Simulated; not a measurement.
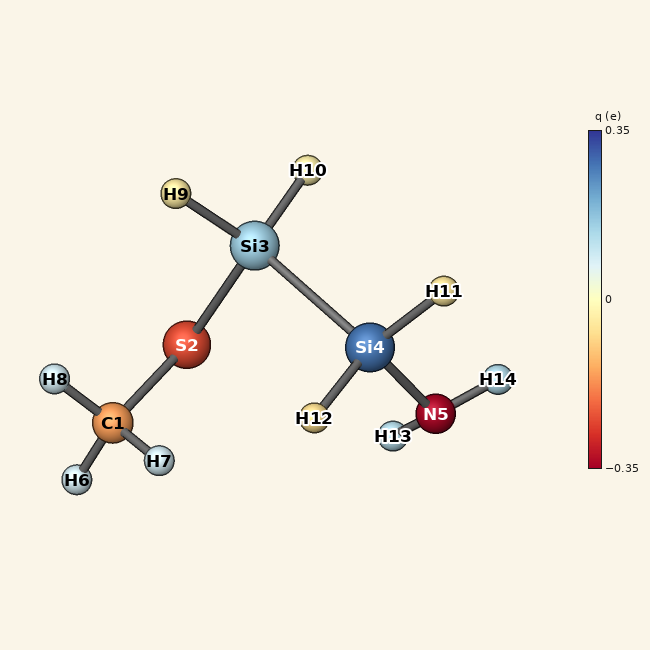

Atoms are coloured by their Mulliken charges. The geometry was computed by an optimisation with PBE-D4/def2-SVP. No frequency run is at hand to confirm it as a minimum. Properties computed with RKS PBE-D4/def2-SVP.

Give the Mulliken charges atom by atom.

| atom | value (e) |
| --- | --- |
| C1 | −0.15 |
| S2 | −0.24 |
| Si3 | 0.15 |
| Si4 | 0.27 |
| N5 | −0.34 |
| H6 | 0.08 |
| H7 | 0.08 |
| H8 | 0.08 |
| H9 | −0.04 |
| H10 | −0.03 |
| H11 | −0.05 |
| H12 | −0.07 |
| H13 | 0.12 |
| H14 | 0.13 |

Mulliken values depend strongly on the basis set and can even reverse the polarity of a bond.

Time and hardware: the run behind this (14 atoms in its input) took 28 s of wall time on 2 threads of AMD EPYC 7R13. The host was shared, so the time is rough. The program was a development build.
